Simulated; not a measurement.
# Ti/MgO/Ag, plane by plane

A film of MgO between Ti and Ag, with empty space beyond the electrodes. The picture shows the structure after relaxing the atoms with PBE.

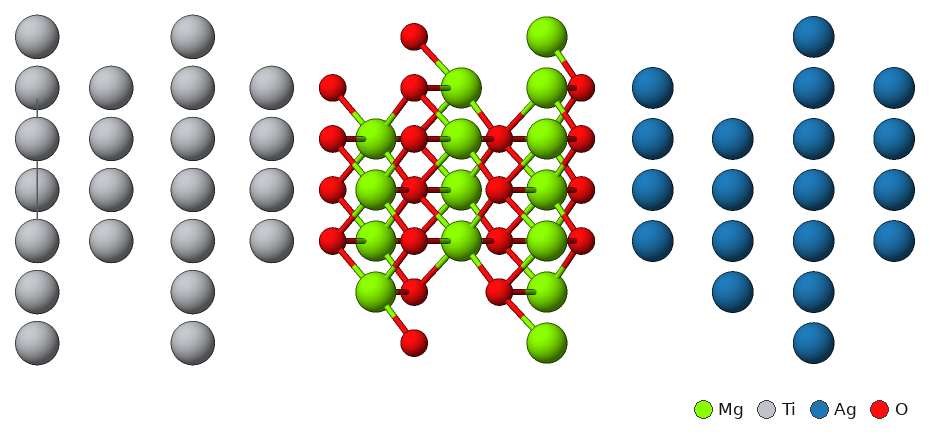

MgO has the rock-salt structure here. Left to right the picture shows four planes of Ti, seven planes that each hold Mg or O, and four planes of Ag. From its first to its last plane the MgO film measures 7.23 Å. Next to it the electrodes' nearest planes stand 1.77 Å away on the left and 2.08 Å on the right. To share one net in the plane, the materials are stretched (+) or compressed (−) along the interface: Ti by +1.3 %, MgO by −1.2 % and Ag by +1.1 %.

| plane | atoms | distance to the next (Å) |
| --- | --- | --- |
| 1 | 1 Ti | 2.15 |
| 2 | 1 Ti | 2.37 |
| 3 | 1 Ti | 2.30 |
| 4 | 1 Ti | 1.77 |
| 5 | 1 O | 1.26 |
| 6 | 1 Mg | 1.11 |
| 7 | 1 O | 1.37 |
| 8 | 1 Mg | 1.11 |
| 9 | 1 O | 1.38 |
| 10 | 1 Mg | 1.00 |
| 11 | 1 O | 2.08 |
| 12 | 1 Ag | 2.33 |
| 13 | 1 Ag | 2.35 |
| 14 | 1 Ag | 2.34 |
| 15 | 1 Ag |  |

Measured cost: 2.8 min on 4 threads of Arm Neoverse N1, shared host (relaxation of atoms, PBE, Mg3Ti4Ag4O4, 15 atoms, k-mesh 12×12×1, cutoff 420 eV).
